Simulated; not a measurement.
Single-point calculation of HfOs

The run: single-point calculation of HfOs (F-43m, 2 atoms in the cell). Method and program: DFT PBE, scalar-relativistic, plane waves, PAW, spin-polarised.

The structure was made by a generator, so it may or may not be a known phase.

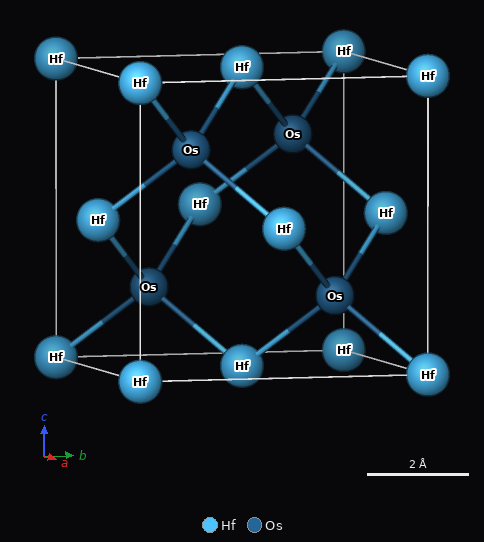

The structure as given in the input (ball-and-stick view of the cell 4 times as large as that of the calculation, set on its symmetry axes, seen at an oblique angle). Near neighbours in the crystal (not all of them lie inside the picture): Hf has 4 Os at 2.58 Å; Os has 4 Hf at 2.58 Å.

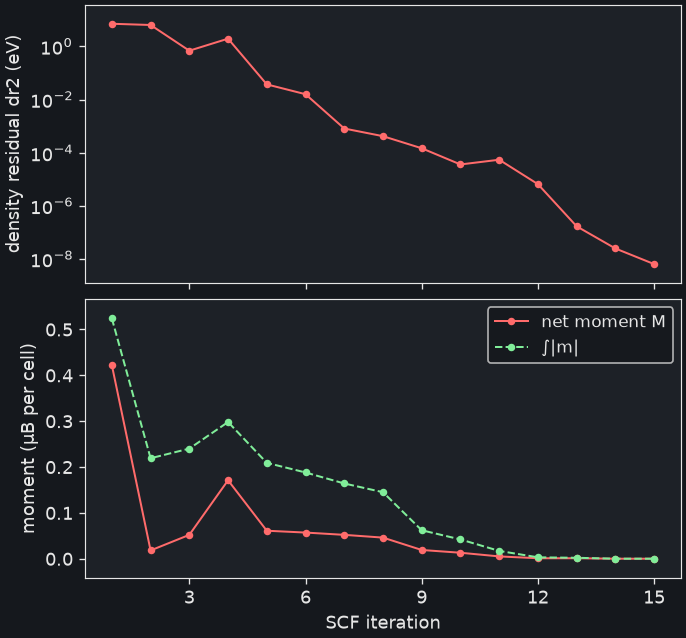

Convergence of the self-consistent field: density residual dr2 and magnetic moment against the SCF iteration. The residual comes down, with one marked jump up, by a factor of about 3, at step 4. The net moment goes from 0.4 to 0.0 μB per cell, and ∫|m| falls to zero.

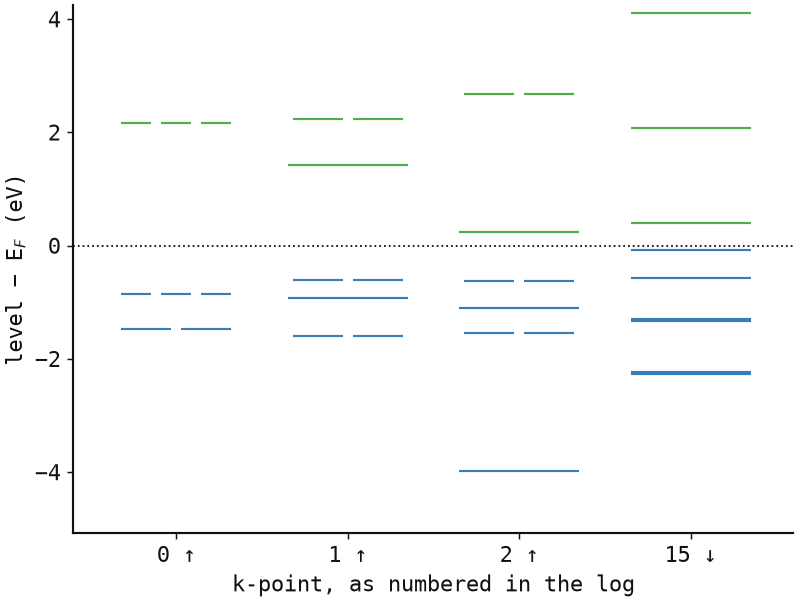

Kohn–Sham levels near the Fermi level (dotted) at the few k-points that the log prints; levels within 0.02 eV of each other stand side by side. The system is metallic on the full mesh.

These pictures come from the run below.

Input:
```yaml
crystal:
  lattice:
    - [0.0, 2.9743048526, 2.9743048526]
    - [2.9743048526, 0.0, 2.9743048526]
    - [2.9743048526, 2.9743048526, 0.0]
  atoms:
    - { symbol: Hf, position: [0.0, 0.0, 0.0] }
    - { symbol: Os, position: [0.75, 0.75, 0.75], spin: 1.0 }
basis:
  ecutwfc: 420
kpoints:
  mp_grid: { grid: [6, 6, 6] }
hamiltonian:
  xc: pbe
scf:
  occupations: { method: gaussian, width: 0.1 }
  lower_state_search: "off"
output:
  forces: true
  stress: true
  eigenvalues: true
  populations: true
magnetization:
  spin_polarized: true
```

Command:
```bash
dft run input.yaml --threads 1 --pin off --max-ram 2560MiB --backend cpu --events-out ev --progress --plain --runs-dir out
```

The program's output:
```
Engine: dft, aarch64-unknown-linux-gnu
Pseudopotentials: kind: paw
Pseudopotential: Hf, paw, valence charge 26, recommended cutoff 420 eV (normal), Hf.paw
Pseudopotential: Os, paw, valence charge 16, recommended cutoff 420 eV (normal), Os.paw
Functional definition: PBE
  parameter kappa = 0.804
  parameter beta = 0.06672455060314922
  exchange = pbe_x(kappa = kappa, mu = beta*pi^2/3)
  correlation = pbe_c(beta = beta)
Crystal: 2 atoms, lattice volume = 52.624 Å³
Basis set: ecut = 420 eV, 965 PW (Γ), exchange–correlation on 60×60×60 points (8 copies of the dense FFT grid, shifted against one another)
Bands: 26, of which v1, the nominal top of the filled ones, is band 21 counted from 1 (20 counted from 0)
Symmetry: 24 space group operations
Space group: F-43m (ITA 216), of the structure as read, at distance tolerance 3.7e-5 Å
Magnetic group: BNS 216.74 (UNI 1576), of the structure as read, at distance tolerance 3.7e-5 Å
k-points: 16 of 216 (time reversal used)
Non-local potential: Hf, projectors of the file, l = 0: 3, l = 1: 2, l = 2: 2, l = 3: 3
Non-local potential: Os, projectors of the file, l = 0: 3, l = 1: 2, l = 2: 2, l = 3: 1
PAW form: soft (Blöchl's): semilocal exchange-correlation on the pseudo side does not see the compensation charge
PAW one-centre angular grid: Hf, 590 points (default); XC on 64 Gauss nodes
PAW one-centre angular grid: Os, 590 points (default); XC on 64 Gauss nodes
Initial density: superposition of atomic densities (chi_scale 0.1, normalization cell, long waves kept (reshape's long-wave potential 0.00 eV rms))
Starting moments: Σ|m| = 1 μB on 1 of 2 sites
Initial wavefunctions: pseudopotential atomic-orbital guess
Functional: x = pbe(κ = 0.804, μ = 0.2195149727645171), c = pbe(β = 0.06672455060314922)
SCF iter   1: F=—  HF=-27104.384080 eV  |F-HF|=—  |Δ(HF+E_count)|=         —  Δρ=6.05e-2 (↑6.05e-2 ↓3.67e-2)  dr2=7.16e0  dr2_m=2.14e-1  M=0.422 μB ∫|m|=0.524 μB  β_m=0.30  ethr=3.10e-3  ⟨swp⟩=4.2  Hψ=2870  notcnv=0
preconditioner: auto → none  [insulator: Δε(μ)=0.138 eV  Ē_g=10.968 eV  σ=0.100 eV  W_gap=0.67  n_scr=14 (ndim 8)  ℏωp=26.1 eV  f_vac=0.003  D(μ)=1.98/eV (n_scr^D=14)  ε∞_Penn≈6.7]
SCF iter   2: F=—  HF=-27104.329950 eV  |F-HF|=—  |Δ(HF+E_count)|=   5.41e-2  Δρ=5.57e-2 (↑2.55e-2 ↓5.57e-2)  dr2=6.44e0  dr2_m=2.19e-1  M=0.018 μB ∫|m|=0.219 μB  β_m=0.30  ethr=3.10e-3  ⟨swp⟩=3.0  Hψ=1976  notcnv=0  defer=15
preconditioner: auto → Kerker (q_TF=auto, 2.628 Å⁻¹)  [metal: Δε(μ)=0.088 eV  Ē_g=14.090 eV  σ=0.100 eV  W_gap=0.41  n_scr=14 (ndim 8)  ℏωp=29.0 eV  f_vac=0.014  D(μ)=0.32/eV (n_scr^D=0)]
spin=Collinear: Kerker preconditioning applied to the charge; magnetization (m = ρ↑ − ρ↓) channel mixes plain (no charge-response kernel on spin).
SCF iter   3: F=—  HF=-27103.461580 eV  |F-HF|=—  |Δ(HF+E_count)|=   8.68e-1  Δρ=2.34e-2 (↑1.73e-2 ↓2.34e-2)  dr2=6.94e-1  dr2_m=9.85e-2  M=0.052 μB ∫|m|=0.240 μB  β_m=0.30  ethr=3.10e-3  ⟨swp⟩=2.2  Hψ=1360  notcnv=0  defer=25
SCF iter   4: F=—  HF=-27103.542978 eV  |F-HF|=—  |Δ(HF+E_count)|=   8.14e-2  Δρ=2.84e-2 (↑2.84e-2 ↓1.69e-2)  dr2=1.97e0  dr2_m=3.40e-2  M=0.171 μB ∫|m|=0.298 μB  β_m=0.30  ethr=1.65e-3  ⟨swp⟩=2.2  Hψ=1195  notcnv=0  defer=27
SCF iter   5: F=—  HF=-27103.316992 eV  |F-HF|=—  |Δ(HF+E_count)|=   2.26e-1  Δρ=1.00e-2 (↑6.79e-3 ↓1.00e-2)  dr2=3.75e-2  dr2_m=3.01e-2  M=0.061 μB ∫|m|=0.209 μB  β_m=0.30  ethr=1.65e-3  ⟨swp⟩=2.3  Hψ=1274  notcnv=0  defer=17
SCF iter   6: F=—  HF=-27103.323186 eV  |F-HF|=—  |Δ(HF+E_count)|=   6.19e-3  Δρ=7.48e-3 (↑7.48e-3 ↓5.07e-3)  dr2=1.60e-2  dr2_m=1.67e-2  M=0.057 μB ∫|m|=0.188 μB  β_m=0.30  ethr=8.93e-5  ⟨swp⟩=2.0  Hψ=1305  notcnv=0  defer=16
SCF iter   7: F=—  HF=-27103.323506 eV  |F-HF|=—  |Δ(HF+E_count)|=   3.20e-4  Δρ=4.73e-3 (↑4.38e-3 ↓4.73e-3)  dr2=8.19e-4  dr2_m=9.81e-3  M=0.052 μB ∫|m|=0.164 μB  β_m=0.30  ethr=3.81e-5  ⟨swp⟩=2.0  Hψ=987  notcnv=0  defer=16
Mixer restart at iter 7: flushing history
spin-set hold released at iteration 7 (site moments contracting): the magnetisation degrees of freedom join the quasi-Newton model from the next iteration; the mixer history was flushed
SCF iter   8: F=—  HF=-27103.325509 eV  |F-HF|=—  |Δ(HF+E_count)|=   2.00e-3  Δρ=3.60e-3 (↑3.45e-3 ↓3.60e-3)  dr2=4.22e-4  dr2_m=5.87e-3  M=0.046 μB ∫|m|=0.145 μB  β_m=0.65  ethr=1.95e-6  ⟨swp⟩=2.1  Hψ=1156  notcnv=0  defer=16
SCF iter   9: F=—  HF=-27103.329382 eV  |F-HF|=—  |Δ(HF+E_count)|=   3.87e-3  Δρ=7.92e-4 (↑7.40e-4 ↓7.92e-4)  dr2=1.48e-4  dr2_m=2.51e-4  M=0.019 μB ∫|m|=0.062 μB  β_m=0.64  ethr=1.00e-6  ⟨swp⟩=2.2  Hψ=1489  notcnv=0  defer=16
SCF iter  10: F=—  HF=-27103.329595 eV  |F-HF|=—  |Δ(HF+E_count)|=   2.14e-4  Δρ=4.78e-4 (↑4.23e-4 ↓4.78e-4)  dr2=3.64e-5  dr2_m=9.42e-5  M=0.013 μB ∫|m|=0.042 μB  β_m=0.82  ethr=3.51e-7  ⟨swp⟩=2.0  Hψ=1459  notcnv=0  defer=16
SCF iter  11: F=—  HF=-27103.329813 eV  |F-HF|=—  |Δ(HF+E_count)|=   2.17e-4  Δρ=2.73e-4 (↑2.73e-4 ↓1.12e-4)  dr2=5.48e-5  dr2_m=1.38e-5  M=0.005 μB ∫|m|=0.017 μB  β_m=0.79  ethr=8.66e-8  ⟨swp⟩=2.2  Hψ=1499  notcnv=0  defer=16
SCF iter  12: F=—  HF=-27103.329836 eV  |F-HF|=—  |Δ(HF+E_count)|=   2.35e-5  Δρ=6.61e-5 (↑4.06e-5 ↓6.61e-5)  dr2=6.60e-6  dr2_m=4.47e-7  M=0.001 μB ∫|m|=0.003 μB  β_m=0.90  ethr=8.66e-8  ⟨swp⟩=2.1  Hψ=1368  notcnv=0  defer=16
SCF iter  13: F=—  HF=-27103.329836 eV  |F-HF|=—  |Δ(HF+E_count)|=   2.55e-7  Δρ=2.21e-5 (↑2.21e-5 ↓1.88e-5)  dr2=1.71e-7  dr2_m=1.58e-7  M=0.001 μB ∫|m|=0.002 μB  β_m=0.95  ethr=1.57e-8  ⟨swp⟩=2.1  Hψ=1241  notcnv=0  defer=16
iter 14 did not close the SCF: its close was put off for a magnetic moment that had not settled (scf_convergence_deferred on its scf_iter line)
SCF iter  14: F=-27103.329836 eV  HF=-27103.329836 eV  |F-HF|=1.99e-9  |Δ(HF+E_count)|=   3.23e-7  Δρ=5.35e-6 (↑5.35e-6 ↓4.20e-6)  dr2=2.51e-8  dr2_m=6.37e-9  M=0.000 μB ∫|m|=0.000 μB  β_m=0.97  ethr=2.38e-10  ⟨swp⟩=7.2  Hψ=3340  notcnv=0
SCF iter  15: F=-27103.329836 eV  HF=-27103.329836 eV  |F-HF|=2.71e-9  |Δ(HF+E_count)|=   2.14e-8  Δρ=1.33e-6 (↑1.33e-6 ↓1.33e-6)  dr2=6.49e-9  dr2_m=1.52e-11  M=0.000 μB ∫|m|=0.000 μB  ethr=5.97e-11  ⟨swp⟩=2.2  Hψ=2929  notcnv=0
WARN: the starting moments were not kept: the SCF closed with an absolute magnetisation of 8.3e-6 μB, where they sum to 1 μB in size (1 site). That is at most 0.1 of that sum. Measured as dr2_m measures the in/out step, that magnetisation stands 8.0e-12 eV from none, at or under the dr2_threshold of 1.0e-7 eV: it is no larger than a step whose dr2_m would equal this threshold. The system may hold no moment; this SCF shows only that its start led to no more than that. To try another start: raise the starting moments (crystal.atoms[].spin, magnetization.per_species, magnetization.initial_magnetization, or on a non-collinear deck that types none of these the spinor_matrix: blocks that start its atoms; where the total moment is fixed, keep their sum and leave initial_magnetization as it is; typed ones take the place of any that the run laid by itself, positive ones on a crystal's lanthanoids without a Hubbard term where scf.initial_density.shell_occupations: [] is typed) or, if the notice of its spin-set hold's release reads "site moments contracting" or "site moments show no strong build", lengthen the hold (scf.mixing.spin_hold: { on: { confirm: 4 } }). Each may lead to a state that holds a moment. A second SCF, from the converged charge density, with the starting moments and any scf.initial_density.shell_occupations laid on it anew, would have followed, and was not run: the deck does not ask for one (magnetization.retry_lost_moments is false, the default). To let it run, set magnetization.retry_lost_moments: true and run the deck again, where that key's refused combinations let it; where memory then withholds it, that run's warning says so.
SCF 1 converged in 15 iterations: F = -27103.329836 eV  dr2 = 6.49e-9
  greatest PAW one-centre occupation: 1.000 electrons in one spin orbital (limit 2), on the Os atom at site 1 (counted from 0), in its partial waves of l = 0
SCF converged after 15 iterations
Magnetization: 0.0000 μB (21.0000 up, 21.0000 down)
Absolute magnetization: 0.0000 μB (∫|ρ↑−ρ↓|, with the PAW one-centre terms)
Spin contamination: 0.0000 ħ² per cell (⟨S²⟩ above its minimum at these occupations)
Per-site moments (μB) at R_I (Å): [(1.7900198599754388e-7, 1.0625272188922585), (3.391570902980121e-6, 1.0625272188922585)]
Free energy (F): -27103.329836 eV
Harris-Foulkes:  -27103.329836 eV  (|F-HF|=2.71e-9)
Internal energy: -27103.325040 eV  (E = F + TS)
E sigma→0 (E₀):  -27103.327438 eV
Entropy (-TS):   -0.004796 eV (-2.398 meV/atom)
Fermi energy:    13.230926 eV
--- Per-component energies (eV) ---
  E_band       = -349.000069
  E_kinetic    = 991.587650
  E_local      = -7972.966379  (includes V_loc(G=0)·N_el)
  E_nonlocal   = -1242.967383
  E_hartree    = 3607.195043
  E_xc         = -565.461727
  E_vxc        = -548.192064  (∫ρ·V_xc dr)
  E_paw        = -15941.281379  (= ΣΔE_a)
  E_vpaw       = 1209.146661  (= ΣTr[D̂ρ^β])
  E_aug_tail   = -0.000084  (compensation charges beyond the density's cutoff)
  E_ewald      = -5979.430781
  E_smearing   = -0.004796  (= −TS)
  E_closure    = 0.000000  (closes the sum)
  Σ components = -27103.329836   (vs F -27103.329836, Δ=0.00e0)
--- Forces (eV/Å), atoms counted from 1 ---
  atom   1  Hf     0.00000000    -0.00000000    -0.00000000
  atom   2  Os    -0.00000000     0.00000000    -0.00000000
  max |Σ_I F_I| component: 1.85e-16 eV/Å
--- Stress (GPa, compression-positive) ---
        0.009592      -0.000000       0.000000
       -0.000000       0.009592       0.000000
        0.000000       0.000000       0.009592
  P = ⅓ Tr σ = 0.0096 GPa (0.096 kbar)
--- Band table (eV; the first three rows and the last of 32) ---
  k-point 0 ↑: bands = ["-70.7318", "-47.9474", "-30.3021", "-30.3021", "-30.3021", "-16.6590", "-16.6590", "-16.6590", "2.0922", "2.0938", "2.0938", "2.0938", "2.1025", "2.1025", "2.1025", "7.6574", "11.7635", "11.7635", "12.3783", "12.3783", "12.3783", "15.3966", "15.3966", "15.3966", "19.0549", "19.0549"]
  k-point 1 ↑: bands = ["-70.7317", "-47.9479", "-30.3029", "-30.3029", "-30.3014", "-16.6656", "-16.6571", "-16.6571", "2.0907", "2.0939", "2.0939", "2.0940", "2.1002", "2.1002", "2.1026", "8.1088", "11.6266", "11.6266", "12.2973", "12.6194", "12.6194", "14.6572", "15.4635", "15.4635", "18.9259", "18.9259"]
  k-point 2 ↑: bands = ["-70.7317", "-47.9488", "-30.3045", "-30.3045", "-30.2998", "-16.6783", "-16.6533", "-16.6533", "2.0871", "2.0933", "2.0933", "2.0948", "2.0961", "2.0961", "2.1027", "9.2507", "11.6787", "11.6787", "12.1225", "12.5972", "12.5972", "13.4721", "15.9095", "15.9095", "18.6089", "18.6089"]
  k-point 15 ↓: bands = ["-70.7316", "-47.9498", "-30.3105", "-30.3093", "-30.2909", "-16.6950", "-16.6517", "-16.6436", "2.0891", "2.0894", "2.0895", "2.0921", "2.0929", "2.0964", "2.1008", "10.9530", "10.9904", "11.9053", "11.9350", "12.6604", "13.1555", "13.6235", "15.3106", "17.3385", "18.1183", "18.4907"]
--- Löwdin populations: 2 sites ---
  site symbol       q [e]    m [muB]
     0     Hf     25.5435    -0.0000
     1     Os     16.3584     0.0000
  spilling = 0.002335 (of n_electrons = 42.000000)
```

File populations.tsv:
```
# site	symbol	l	j	q_up	q_dn
# orbitals = lowdin
# n_electrons = 42.000000
# spilling = 0.002335
0	Hf	0_5S	-	0.986007	0.986007
0	Hf	0_6S	-	0.432964	0.432965
0	Hf	1_5P	-	2.988191	2.988191
0	Hf	2_5D	-	1.366462	1.366463
0	Hf	3_4F	-	6.998137	6.998137
1	Os	0_5S	-	0.986219	0.986219
1	Os	0_6S	-	0.534958	0.534958
1	Os	1_5P	-	2.976387	2.976387
1	Os	2_5D	-	3.681633	3.681629
```

Results in brief:

- outcome: converged
- space group (tolerance 0.01 Å): F-43m (216)
- electrons treated: 42
- free energy: −27103.3298 eV
- Fermi energy: 13.231 eV
- gap on the k-point mesh: none (metallic)
- net moment of the cell: 0.00 μB
- integrated absolute moment: 0.00 μB
- pressure: 0.01 GPa
- largest force (length of the vector): under 0.001 eV/Å
- hardware: 1 thread of Arm Neoverse V2, 24 GiB of memory available, shared host
- wall time: 5.6 s
- peak memory: 0.34 GiB

Warnings of the run: some starting moments were not kept. Spin–orbit coupling is left out, which matters for Hf and Os.
